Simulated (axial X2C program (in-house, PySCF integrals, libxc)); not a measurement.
**MtH: relativistic diatomic calculation**

System: MtH, single determinant with Ω = 4.
Method: BLYP, two-component X2C with atomic mean-field Coulomb and Gaunt terms, Mt dyall-cv3z, H dyall-v3z (cores contracted) (axial X2C program (in-house, PySCF integrals, libxc)).

## Input file
```
{"zs": [109, 1], "q": 0, "bas": ["dyall-cv3z", "dyall-v3z"], "levels": ["PBE0", "HF", "TPSS", "PBE", "BLYP"], "cc": true, "r0": 1.61, "thr": -2.0, "nmax": 140}
```

The line is the task of a batch: nuclear charges, charge, bases, the levels to run, a first guess of the distance and further settings. This report covers BLYP with spin-orbit coupling. The log is that of the reference distance 1.604 Å.

Launched within a batch (the task file carries these settings):
```bash
python <driver script> task.json out
```

## Output
```
two-component X2C + atomic mean field  BLYP
basis functions 238  fitting functions 1036  grid points 5061
iter        total energy     max residual
   1     -43868.165809250     7.46e-01
   2     -43868.172015116     1.46e-02
   3     -43868.165439870     2.75e-02
   4     -43868.174181097     1.75e-03
   5     -43868.174174387     1.66e-03
   6     -43868.174226532     7.06e-04
   7     -43868.174232443     6.14e-05
   8     -43868.174232455     4.15e-05
   9     -43868.174232468     1.19e-05
  10     -43868.174232470     2.04e-06
converged
one-electron -59053.17873295  Coulomb 15891.42506081  exact exchange 0.00000000  xc functional -685.92652809  nuclear repulsion 35.96029675  atomic mean-field constant -56.45432899
```

## The points of the curve

| R (Å) | E (hartree) | dipole (D; origin at the first atom, positive when the second is positive) | highest filled (eV) | lowest empty (eV) |
| --- | --- | --- | --- | --- |
| 1.395 | −43868.148058 | −0.25 | −4.74 | −4.52 |
| 1.460 | −43868.162285 | −0.24 | −4.76 | −4.51 |
| 1.508 | −43868.168848 | −0.23 | −4.78 | −4.51 |
| 1.556 | −43868.172638 | −0.22 | −4.81 | −4.51 |
| 1.604 | −43868.174232 | −0.22 | −4.83 | −4.52 |
| 1.660 | −43868.173927 | −0.23 | −4.87 | −4.53 |
| 1.716 | −43868.171845 | −0.24 | −4.90 | −4.54 |
| 1.788 | −43868.167306 | −0.27 | −4.95 | −4.56 |
| 1.877 | −43868.159933 | −0.32 | −5.02 | −4.59 |
| 2.005 | −43868.147470 | −0.45 | −5.10 | −4.64 |
| 2.181 | −43868.129896 | −0.68 | −5.23 | −4.72 |
| 2.406 | −43868.110115 | −1.01 | −5.38 | −4.77 |

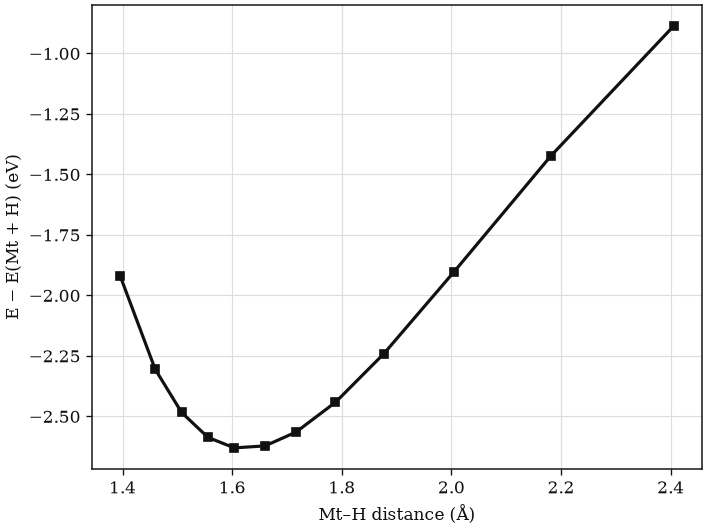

Figure 1. Energy at 12 bond lengths, for one set of occupations held fixed; the line joins the points. A polynomial of degree 6 through 9 points gives rₑ = 1.623 Å, ωₑ = 2236 cm⁻¹, ωₑxₑ = 47 cm⁻¹ and Bₑ = 6.372 cm⁻¹. The minimum lies 2.63 eV below Mt + H, each computed as one determinant at the same level.

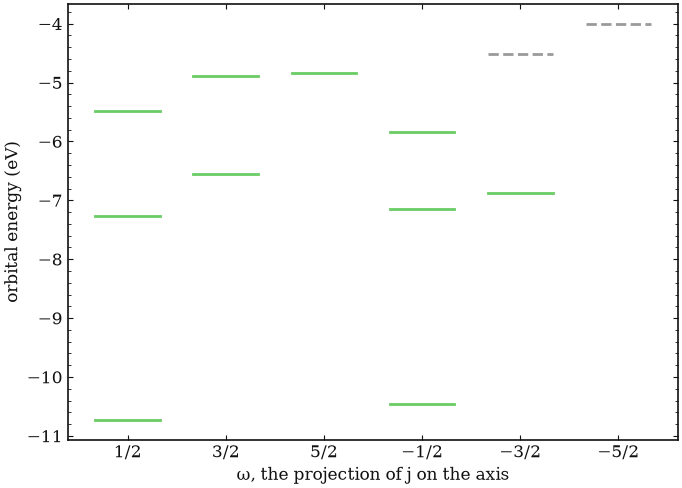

Figure 2. Orbital energies near the frontier at 1.60 Å, filled (solid) and empty (dashed). The highest filled spinor (5/2; 100 % Mt d) lies at −4.83 eV, the lowest empty one (−3/2; 95 % Mt d, 4 % H p) at −4.52 eV.

## Results in brief

- outcome: converged
- bond length rₑ: 1.623 Å
- ωₑ: 2236 cm⁻¹
- energy at the minimum: −43868.17436 hartree
- depth below the fragments: 2.63 eV
- hardware: 2 threads of Arm Neoverse V2, 24 GiB of memory available, shared host
- wall time: 4.2 s (CPU time 8.4 s)
